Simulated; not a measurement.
# BFH5Si with multiplicity 2: reaction (atom abstraction by a radical), part 3 of 4

How high is the barrier for the reaction (atom abstraction by a radical)? Relax the two ends, then run a nudged elastic band between them. Meant to form: F2–Si5; to break: B1–F2. The start is a guess near the saddle point, from which both ends are pulled out.

UKS PBE0/6-31G*. Earlier steps stand in the parts before.

## 8. The band

crystal.atoms is end A as relaxed above, and neb.final_atoms is end B, turned to lie on A. With 7 inner images the band has 9 in all. The start path is listed, through a guess of the saddle.

File input.yaml:

```yaml
crystal:
  periodic: [false, false, false]
  atoms:
    - { symbol: B, position_ang: [0.095489, 0.13015, -0.409394] }
    - { symbol: F, position_ang: [0.129362, 0.591072, 0.829379] }
    - { symbol: H, position_ang: [1.141453, -0.084541, -0.953252] }
    - { symbol: H, position_ang: [-0.978349, -0.043612, -0.911883] }
    - { symbol: Si, position_ang: [-0.234245, -0.366716, 4.060358] }
    - { symbol: H, position_ang: [-0.456308, -0.901774, 5.434439] }
    - { symbol: H, position_ang: [1.219744, -0.268597, 3.752519] }
    - { symbol: H, position_ang: [-0.917146, 0.944018, 3.880033] }
magnetization:
  spin_polarized: true
  initial_magnetization: 1
basis:
  gaussian: { orbitals: "6-31G*" }
hamiltonian:
  xc: pbe0
neb:
  order_check: false
  images: 7
  f_tol: 0.03
  max_iterations: 60
  final_atoms:
    - { symbol: B, position_ang: [-0.00170049, -0.07715188, 0.74145516] }
    - { symbol: F, position_ang: [0.56404941, -1.23478331, 0.33644666] }
    - { symbol: H, position_ang: [0.70615215, 0.91275497, 0.74672666] }
    - { symbol: H, position_ang: [-1.21110198, -0.00029657, 0.70345141] }
    - { symbol: Si, position_ang: [-0.00587163, 0.06294231, 2.96213988] }
    - { symbol: H, position_ang: [-0.81293832, -1.05550855, 3.51835303] }
    - { symbol: H, position_ang: [1.39633015, 0.01023196, 3.45167244] }
    - { symbol: H, position_ang: [-0.63491927, 1.38181106, 3.22195377] }
  initial_path:
    images:
      - { positions_ang: [[0.095489, 0.13015, -0.409394], [0.129362, 0.591072, 0.829379], [1.141453, -0.084541, -0.953252], [-0.978349, -0.043612, -0.911883], [-0.234245, -0.366716, 4.060358], [-0.456308, -0.901774, 5.434439], [1.219744, -0.268597, 3.752519], [-0.917146, 0.944018, 3.880033]] }
      - { positions_ang: [[0.07188949, 0.08890718, -0.30696813], [0.0970758, 0.44157084, 1.01454963], [1.11373054, -0.06152745, -0.8636799], [-0.99069149, -0.05728257, -0.83246962], [-0.17589241, -0.26837692, 3.91020925], [-0.51329922, -0.96614714, 5.06781143], [1.25858624, -0.19118067, 3.80132664], [-0.86139894, 1.01403673, 3.89141971]] }
      - { positions_ang: [[0.04828998, 0.04766437, -0.20454226], [0.0647896, 0.29206968, 1.19972026], [1.08600807, -0.03851389, -0.77410781], [-1.00303398, -0.07095313, -0.75305624], [-0.11753982, -0.17003785, 3.76006051], [-0.57029045, -1.03052028, 4.70118386], [1.29742849, -0.11376435, 3.85013427], [-0.80565188, 1.08405545, 3.90280641]] }
      - { positions_ang: [[0.02469046, 0.00642155, -0.10211639], [0.0325034, 0.14256852, 1.38489089], [1.05828561, -0.01550034, -0.68453571], [-1.01537647, -0.0846237, -0.67364287], [-0.05918723, -0.07169877, 3.60991176], [-0.62728167, -1.09489342, 4.33455629], [1.33627073, -0.03634802, 3.89894191], [-0.74990482, 1.15407418, 3.91419312]] }
      - { positions_ang: [[0.00109095, -0.03482127, 0.00030948], [0.0002172, -0.00693263, 1.57006151], [1.03056314, 0.00751321, -0.59496361], [-1.02771897, -0.09829426, -0.59422949], [-0.00083464, 0.02664031, 3.45976301], [-0.6842729, -1.15926656, 3.96792873], [1.37511297, 0.0410683, 3.94774955], [-0.69415776, 1.2240929, 3.92557982]] }
      - { positions_ang: [[0.00039309, -0.04540392, 0.1855959], [0.14117525, -0.3138953, 1.2616578], [0.94946039, 0.23382365, -0.25954104], [-1.07356472, -0.07379484, -0.26980926], [-0.00209389, 0.03571581, 3.33535723], [-0.71643925, -1.13332706, 3.8555348], [1.38041726, 0.03335922, 3.82373027], [-0.67934814, 1.26352244, 3.74967331]] }
      - { positions_ang: [[-0.00030477, -0.05598658, 0.37088232], [0.2821333, -0.62085797, 0.95325409], [0.86835765, 0.46013409, 0.07588152], [-1.11941047, -0.04929542, 0.05461096], [-0.00335314, 0.04479131, 3.21095144], [-0.74860561, -1.10738755, 3.74314088], [1.38572156, 0.02565013, 3.69971099], [-0.66453852, 1.30295198, 3.5737668]] }
      - { positions_ang: [[-0.00100263, -0.06656923, 0.55616874], [0.42309135, -0.92782064, 0.64485038], [0.7872549, 0.68644453, 0.41130409], [-1.16525623, -0.02479599, 0.37903118], [-0.00461238, 0.05386681, 3.08654566], [-0.78077197, -1.08144805, 3.63074695], [1.39102585, 0.01794105, 3.57569172], [-0.64972889, 1.34238152, 3.39786028]] }
      - { positions_ang: [[-0.00170049, -0.07715188, 0.74145516], [0.56404941, -1.23478331, 0.33644666], [0.70615215, 0.91275497, 0.74672666], [-1.21110198, -0.00029657, 0.70345141], [-0.00587163, 0.06294231, 2.96213988], [-0.81293832, -1.05550855, 3.51835303], [1.39633015, 0.01023196, 3.45167244], [-0.63491927, 1.38181106, 3.22195377]] }
```

On the command line:

```bash
$ dft run input.yaml --threads 1 --pin off --max-ram 2048MiB --backend cpu --events-out ev --progress --plain --runs-dir out
```

What it wrote, cut to the lines that bear on the results:

```text
Warning: RAYON_NUM_THREADS=1 ignored (pool sized by the plan → 1); use --threads N
[...]
Functional definition: PBE0
[...]
644 factors; integrals over basis functions are off by at most 6.0e-4 eV
[...]
mean field -11343.49078839 eV, -416.8655975793 hartree, gradient 2.2e-5 eV, S^2 0.752246; 0 other end points of the search recorded, 0 dependent functions left out
[...]
reference -11343.49081746 eV, -416.8655986476 hartree; 17, 16 occupied and 42, 43 virtual orbitals, 644 factors
[...]
NEB iter   5: max|band force component| = 2.887e0 eV/Å  barrier→ = 1.5534 eV  barrier← = 1.8454 eV  Δτ_max = 0.2000 Å  (203 SCF iters)
[...]
NEB iter   7: max|band force component| = 6.641e-1 eV/Å  barrier→ = 1.5466 eV  barrier← = 1.8386 eV  Δτ_max = 0.2000 Å  (193 SCF iters)
NEB iter   8: max|band force component| = 1.089e0 eV/Å  barrier→ = 1.5985 eV  barrier← = 1.8906 eV  Δτ_max = 0.1008 Å  (193 SCF iters)
NEB iter   9: max|band force component| = 1.649e0 eV/Å  barrier→ = 1.6268 eV  barrier← = 1.9189 eV  Δτ_max = 0.0499 Å  (189 SCF iters)
```

## 9. More of the same log: band between the two ends

The log, continued, cut to the lines that bear on the results:

```text
NEB iter  10: max|band force component| = 2.291e0 eV/Å  barrier→ = 1.6026 eV  barrier← = 1.8947 eV  Δτ_max = 0.0252 Å  (180 SCF iters)
[...]
NEB iter  19: max|band force component| = 7.203e-1 eV/Å  barrier→ = 0.0858 eV  barrier← = 0.3779 eV  Δτ_max = 0.1994 Å  (179 SCF iters)
[...]
NEB iter  28: max|band force component| = 1.895e-1 eV/Å  barrier→ = 0.0251 eV  barrier← = 0.3171 eV  CI = image 2  Δτ_max = 0.0817 Å  (162 SCF iters)
[...]
Atom 4 at    -0.335443     0.051142     4.216606 Å, force    -0.000791    -0.000321    -0.000187 eV/Å
Atom 5 at    -0.752594    -1.155415     4.986472 Å, force     0.000165    -0.000667     0.001448 eV/Å
Atom 6 at     1.100098    -0.036661     3.830803 Å, force    -0.000832    -0.000129    -0.001259 eV/Å
Atom 7 at    -0.599455     1.291327     5.000528 Å, force     0.000156     0.000670    -0.000444 eV/Å
Dipole moment:    -0.013401    -0.011684    -0.149152 e Å
this run last wrote the band of iteration 47 to <dir>
```

Wall time 11 min (1 thread of Arm Neoverse V2, shared host); peak memory 0.14 GiB.

## 10. What the band shows

The 7 inner images lie between the fixed ends 0 and 8. Energy is taken from image 0, and the path length is the program's own coordinate along the band.

| image | path (Å) | energy (eV) | F2–Si5 (Å) | B1–F2 (Å) | band force (eV/Å) |
| --- | --- | --- | --- | --- | --- |
| 0 | 0.000 | 0.0000 | 3.39 | 1.32 | - |
| 1 | 0.866 | 0.0116 | 3.53 | 1.32 | 0.026 |
| 2* | 1.731 | 0.0255 | 3.62 | 1.32 | 0.008 |
| 3 | 2.695 | 0.0112 | 3.52 | 1.32 | 0.023 |
| 4 | 3.660 | 0.0010 | 3.37 | 1.32 | 0.023 |
| 5 | 4.626 | 0.0071 | 3.47 | 1.32 | 0.029 |
| 6 | 5.592 | -0.0097 | 3.41 | 1.33 | 0.004 |
| 7 | 6.558 | -0.1137 | 3.07 | 1.34 | 0.001 |
| 8 | 7.524 | -0.2921 | 2.98 | 1.35 | - |

The star marks the climbing image.

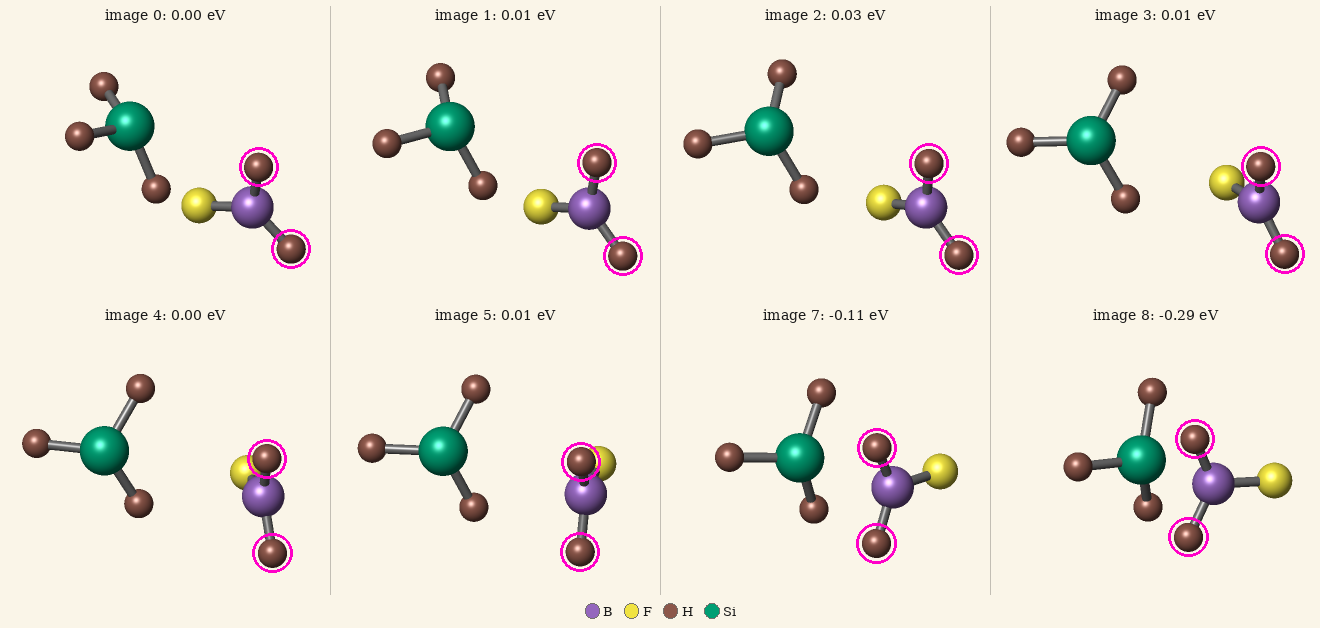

The images of the last band, seen from a free direction. Ringed: H3, H4. Sticks join atoms closer than a bonding distance in each image.

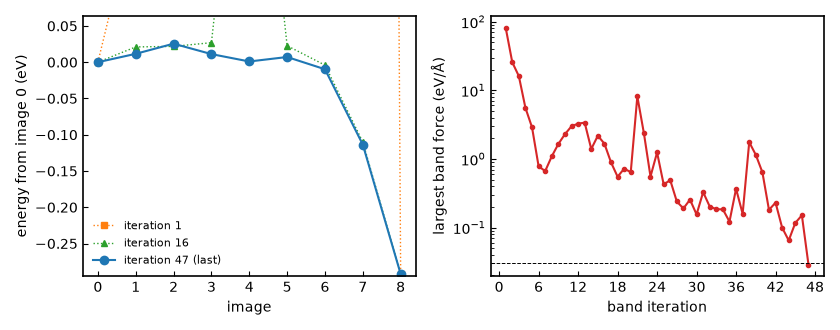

Left: energy of each image for early iterations and the last one (lines only join the points; early values far above the last band run off the scale). Right: the largest band force by iteration, with the threshold dashed.

How the highest energy settled:

| iteration | highest image above image 0 (eV) | largest band force (eV/Å) |
| --- | --- | --- |
| 1 | 17.3478 | 81.446 |
| 5 | 1.5534 | 2.887 |
| 9 | 1.6268 | 1.649 |
| 13 | 1.2181 | 3.376 |
| 17 | 0.3116 | 0.892 |
| 21 | 0.6403 | 8.136 |
| 25 | 0.0231 | 0.425 |
| 29 | 0.0249 | 0.255 |
| 33 | 0.0246 | 0.185 |
| 37 | 0.0251 | 0.158 |
| 41 | 0.0312 | 0.181 |
| 45 | 0.0256 | 0.117 |
| 47 | 0.0255 | 0.029 |

Positions of all images (Å):

```xyz
8
image=0 dE=0.0000
B     0.095    0.130   -0.409
F     0.129    0.591    0.829
H     1.141   -0.085   -0.953
H    -0.978   -0.044   -0.912
Si   -0.234   -0.367    4.060
H    -0.456   -0.902    5.434
H     1.220   -0.269    3.753
H    -0.917    0.944    3.880
8
image=1 dE=0.0116
B     0.121    0.069   -0.555
F     0.258    0.393    0.719
H     1.096    0.110   -1.252
H    -0.968   -0.252   -0.941
Si   -0.306   -0.201    4.156
H    -0.608   -1.065    5.333
H     1.142   -0.257    3.813
H    -0.736    1.203    4.409
8
image=2 dE=0.0255
B     0.139   -0.043   -0.638
F     0.324    0.115    0.660
H     1.102    0.021   -1.349
H    -0.977   -0.242   -1.026
Si   -0.335    0.051    4.217
H    -0.753   -1.155    4.986
H     1.100   -0.037    3.831
H    -0.599    1.291    5.001
8
image=3 dE=0.0112
B     0.136   -0.198   -0.556
F     0.180   -0.391    0.750
H     1.172   -0.016   -1.130
H    -0.937   -0.218   -1.090
Si   -0.310    0.338    4.155
H    -0.864   -1.015    4.444
H     1.131    0.253    3.788
H    -0.509    1.247    5.320
8
image=4 dE=0.0010
B     0.078   -0.241   -0.343
F     0.224   -0.778    0.856
H     1.029    0.299   -0.833
H    -0.996   -0.326   -0.867
Si   -0.191    0.460    3.959
H    -0.954   -0.817    3.896
H     1.267    0.226    3.775
H    -0.458    1.176    5.240
8
image=5 dE=0.0071
B     0.074   -0.215   -0.132
F     0.245   -1.225    0.705
H     1.011    0.501   -0.341
H    -1.006   -0.086   -0.635
Si   -0.205    0.395    3.740
H    -0.852   -0.935    3.904
H     1.267    0.265    3.564
H    -0.534    1.301    4.877
8
image=6 dE=-0.0097
B     0.051   -0.177    0.133
F     0.437   -1.368    0.566
H     0.890    0.671    0.004
H    -1.104   -0.031   -0.154
Si   -0.147    0.310    3.472
H    -0.801   -0.996    3.752
H     1.336    0.209    3.542
H    -0.663    1.383    4.367
8
image=7 dE=-0.1137
B     0.018   -0.099    0.475
F     0.486   -1.351    0.573
H     0.822    0.787    0.352
H    -1.160    0.042    0.277
Si   -0.075    0.185    3.170
H    -0.778   -1.062    3.571
H     1.381    0.117    3.456
H    -0.694    1.381    3.808
8
image=8 dE=-0.2921
B    -0.002   -0.077    0.741
F     0.564   -1.235    0.336
H     0.706    0.913    0.747
H    -1.211    0.000    0.703
Si   -0.006    0.063    2.962
H    -0.813   -1.056    3.518
H     1.396    0.010    3.452
H    -0.635    1.382    3.222
```

## 11. Frequencies at the highest image

The geometry is the highest inner image of the first converged band.

File input.yaml:

```yaml
crystal:
  periodic: [false, false, false]
  atoms:
    - { symbol: B, position_ang: [0.139078, -0.043456, -0.63778] }
    - { symbol: F, position_ang: [0.324001, 0.1146, 0.660424] }
    - { symbol: H, position_ang: [1.101575, 0.020929, -1.349215] }
    - { symbol: H, position_ang: [-0.97726, -0.242466, -1.025639] }
    - { symbol: Si, position_ang: [-0.335443, 0.051142, 4.216606] }
    - { symbol: H, position_ang: [-0.752594, -1.155415, 4.986472] }
    - { symbol: H, position_ang: [1.100098, -0.036661, 3.830803] }
    - { symbol: H, position_ang: [-0.599455, 1.291327, 5.000528] }
magnetization:
  spin_polarized: true
  initial_magnetization: 1
basis:
  gaussian: { orbitals: "6-31G*" }
hamiltonian:
  xc: pbe0
phonons: {}
```

On the command line:

```bash
$ dft run input.yaml --threads 1 --pin off --max-ram 2048MiB --backend cpu --events-out ev --progress --plain --runs-dir out
```

What it wrote, cut to the lines that bear on the results:

```text
Warning: RAYON_NUM_THREADS=1 ignored (pool sized by the plan → 1); use --threads N
[...]
[... 1 set-up line as earlier in the session ...]
[...]
643 factors; integrals over basis functions are off by at most 7.9e-4 eV
[...]
mean field -11343.46527337 eV, -416.8646599194 hartree, gradient 2.1e-5 eV, S^2 0.752211; 0 other end points of the search recorded, 0 dependent functions left out
[...]
reference -11343.46530491 eV, -416.8646610785 hartree; 17, 16 occupied and 42, 43 virtual orbitals, 643 factors
[...]
643 factors; integrals over basis functions are off by at most 7.9e-4 eV
[...]
WARN: phonons: 2 modes above zero are rigid motions of the cell's bodies and no vibrations: the zero-point energy, free energy, entropy and heat capacity leave them out. With what each would have added to F at 1000 K, by the weight of its row in the mesh: 1.61 cm⁻¹ (-0.523 eV; rigid [...]
WARN: phonons: modes at or below zero, which the zero-point energy, F, S and C_V leave out: 2, the lowest at -85.52 cm⁻¹. A minimum has none, and a first-order saddle one
[...]
Atom 3 at    -0.977260    -0.242466    -1.025639 Å, force    -0.000516     0.001705    -0.000089 eV/Å
Atom 4 at    -0.335443     0.051142     4.216606 Å, force    -0.000734    -0.000198    -0.000197 eV/Å
Atom 5 at    -0.752594    -1.155415     4.986472 Å, force     0.000131    -0.000741     0.001485 eV/Å
Atom 6 at     1.100098    -0.036661     3.830803 Å, force    -0.000871    -0.000167    -0.001250 eV/Å
Atom 7 at    -0.599455     1.291327     5.000528 Å, force     0.000150     0.000644    -0.000448 eV/Å
Dipole moment:    -0.013399    -0.011688    -0.149150 e Å
Vibrations: -85.52 -18.13 7.57 18.50 45.89 75.78 752.99 924.70 927.94 1040.08 1103.27 1192.11 1387.80 2229.78 2266.28 2273.80 2620.55 2724.48 cm⁻¹, zero-point energy 1.214520 eV
```

Wall time 62 s (1 thread of Arm Neoverse V2, shared host); peak memory 0.14 GiB.

Of 18 modes, 1 is imaginary by more than 30 cm⁻¹ (86i cm⁻¹).

## 12. Another band, settings changed

crystal.atoms and neb.final_atoms are the typed geometries, not the relaxed ends. With 7 inner images the band has 9 in all. The start path is listed, through a guess of the saddle.

File input.yaml:

```yaml
crystal:
  periodic: [false, false, false]
  atoms:
    - { symbol: B, position_ang: [0.0, 0.0, 0.0] }
    - { symbol: F, position_ang: [0.0, 0.0, 1.57] }
    - { symbol: H, position_ang: [1.0305, 0.0, -0.595] }
    - { symbol: H, position_ang: [-1.0305, 0.0, -0.595] }
    - { symbol: Si, position_ang: [0.0, 0.0, 3.46] }
    - { symbol: H, position_ang: [-0.7436, -1.1581, 3.9474] }
    - { symbol: H, position_ang: [1.3747, -0.0649, 3.9474] }
    - { symbol: H, position_ang: [-0.6311, 1.223, 3.9474] }
magnetization:
  spin_polarized: true
  initial_magnetization: 1
basis:
  gaussian: { orbitals: "6-31G*" }
hamiltonian:
  xc: pbe0
neb:
  order_check: false
  images: 7
  f_tol: 0.03
  max_iterations: 60
  final_atoms:
    - { symbol: B, position_ang: [0.0, 0.0, 0.0] }
    - { symbol: F, position_ang: [0.0, 0.0, 1.57] }
    - { symbol: H, position_ang: [1.0305, 0.0, -0.595] }
    - { symbol: H, position_ang: [-1.0305, 0.0, -0.595] }
    - { symbol: Si, position_ang: [0.0, 0.0, 3.46] }
    - { symbol: H, position_ang: [-0.7436, -1.1581, 3.9474] }
    - { symbol: H, position_ang: [1.3747, -0.0649, 3.9474] }
    - { symbol: H, position_ang: [-0.6311, 1.223, 3.9474] }
  initial_path:
    images:
      - { positions_ang: [[0.0, 0.0, 0.0], [0.0, 0.0, 1.57], [1.0305, 0.0, -0.595], [-1.0305, 0.0, -0.595], [0.0, 0.0, 3.46], [-0.7436, -1.1581, 3.9474], [1.3747, -0.0649, 3.9474], [-0.6311, 1.223, 3.9474]] }
      - { positions_ang: [[0.0, 0.0, 0.0], [0.0, 0.0, 1.57], [1.0305, 0.0, -0.595], [-1.0305, 0.0, -0.595], [0.0, 0.0, 3.46], [-0.7436, -1.1581, 3.9474], [1.3747, -0.0649, 3.9474], [-0.6311, 1.223, 3.9474]] }
      - { positions_ang: [[0.0, 0.0, 0.0], [0.0, 0.0, 1.57], [1.0305, 0.0, -0.595], [-1.0305, 0.0, -0.595], [0.0, 0.0, 3.46], [-0.7436, -1.1581, 3.9474], [1.3747, -0.0649, 3.9474], [-0.6311, 1.223, 3.9474]] }
      - { positions_ang: [[0.0, 0.0, 0.0], [0.0, 0.0, 1.57], [1.0305, 0.0, -0.595], [-1.0305, 0.0, -0.595], [0.0, 0.0, 3.46], [-0.7436, -1.1581, 3.9474], [1.3747, -0.0649, 3.9474], [-0.6311, 1.223, 3.9474]] }
      - { positions_ang: [[0.0, 0.0, 0.0], [0.0, 0.0, 1.57], [1.0305, 0.0, -0.595], [-1.0305, 0.0, -0.595], [0.0, 0.0, 3.46], [-0.7436, -1.1581, 3.9474], [1.3747, -0.0649, 3.9474], [-0.6311, 1.223, 3.9474]] }
      - { positions_ang: [[0.0, 0.0, 0.0], [0.0, 0.0, 1.57], [1.0305, 0.0, -0.595], [-1.0305, 0.0, -0.595], [0.0, 0.0, 3.46], [-0.7436, -1.1581, 3.9474], [1.3747, -0.0649, 3.9474], [-0.6311, 1.223, 3.9474]] }
      - { positions_ang: [[0.0, 0.0, 0.0], [0.0, 0.0, 1.57], [1.0305, 0.0, -0.595], [-1.0305, 0.0, -0.595], [0.0, 0.0, 3.46], [-0.7436, -1.1581, 3.9474], [1.3747, -0.0649, 3.9474], [-0.6311, 1.223, 3.9474]] }
      - { positions_ang: [[0.0, 0.0, 0.0], [0.0, 0.0, 1.57], [1.0305, 0.0, -0.595], [-1.0305, 0.0, -0.595], [0.0, 0.0, 3.46], [-0.7436, -1.1581, 3.9474], [1.3747, -0.0649, 3.9474], [-0.6311, 1.223, 3.9474]] }
      - { positions_ang: [[0.0, 0.0, 0.0], [0.0, 0.0, 1.57], [1.0305, 0.0, -0.595], [-1.0305, 0.0, -0.595], [0.0, 0.0, 3.46], [-0.7436, -1.1581, 3.9474], [1.3747, -0.0649, 3.9474], [-0.6311, 1.223, 3.9474]] }
```

On the command line:

```bash
$ dft run input.yaml --threads 1 --pin off --max-ram 2048MiB --backend cpu --events-out ev --progress --plain --runs-dir out
```

What it wrote:

```text
Error: invalid value for `neb.final_atoms`: is identical to crystal.atoms — the two endpoints must differ for a path to exist
```

It took 0.02 s on 1 thread of Arm Neoverse V2, shared host; peak memory 0.031 GiB.

The input was refused before any calculation.

## 13. Dynamics from the top

It starts at the highest inner image of the first converged band: 200 steps of 0.5 fs at constant energy, with velocities drawn for 300 K.

File input.yaml:

```yaml
crystal:
  periodic: [false, false, false]
  atoms:
    - { symbol: B, position_ang: [0.139078, -0.043456, -0.63778] }
    - { symbol: F, position_ang: [0.324001, 0.1146, 0.660424] }
    - { symbol: H, position_ang: [1.101575, 0.020929, -1.349215] }
    - { symbol: H, position_ang: [-0.97726, -0.242466, -1.025639] }
    - { symbol: Si, position_ang: [-0.335443, 0.051142, 4.216606] }
    - { symbol: H, position_ang: [-0.752594, -1.155415, 4.986472] }
    - { symbol: H, position_ang: [1.100098, -0.036661, 3.830803] }
    - { symbol: H, position_ang: [-0.599455, 1.291327, 5.000528] }
magnetization:
  spin_polarized: true
  initial_magnetization: 1
basis:
  gaussian: { orbitals: "6-31G*" }
hamiltonian:
  xc: pbe0
md:
  timestep: 0.5
  n_steps: 200
  ensemble: nve
  temperature: 300.0
  initial_velocities: maxwell_boltzmann
  seed: 10824
```

On the command line:

```bash
$ dft run input.yaml --threads 1 --pin off --max-ram 2048MiB --backend cpu --events-out ev --progress --plain --runs-dir out
```

What it wrote, cut to the lines that bear on the results:

```text
Warning: RAYON_NUM_THREADS=1 ignored (pool sized by the plan → 1); use --threads N
[...]
[... 1 set-up line as earlier in the session ...]
[...]
643 factors; integrals over basis functions are off by at most 7.9e-4 eV
[...]
mean field -11343.46527337 eV, -416.8646599194 hartree, gradient 2.1e-5 eV, S^2 0.752211; 0 other end points of the search recorded, 0 dependent functions left out
[...]
reference -11343.46530491 eV, -416.8646610785 hartree; 17, 16 occupied and 42, 43 virtual orbitals, 643 factors
[...]
md step    72: t =    36.00 fs  T =   280.2 K  F+E_penalty+E_count = -11343.44982076 eV  E_kin = 0.217283 eV  conserved = -11343.23253804 eV  (23 SCF iters)
[...]
md step    96: t =    48.00 fs  T =   196.4 K  F+E_penalty+E_count = -11343.38416632 eV  E_kin = 0.152337 eV  conserved = -11343.23182894 eV  (22 SCF iters)
md step    97: t =    48.50 fs  T =   203.8 K  F+E_penalty+E_count = -11343.38996919 eV  E_kin = 0.158073 eV  conserved = -11343.23189659 eV  (24 SCF iters)
```

(Continued in part 4 of 4.)
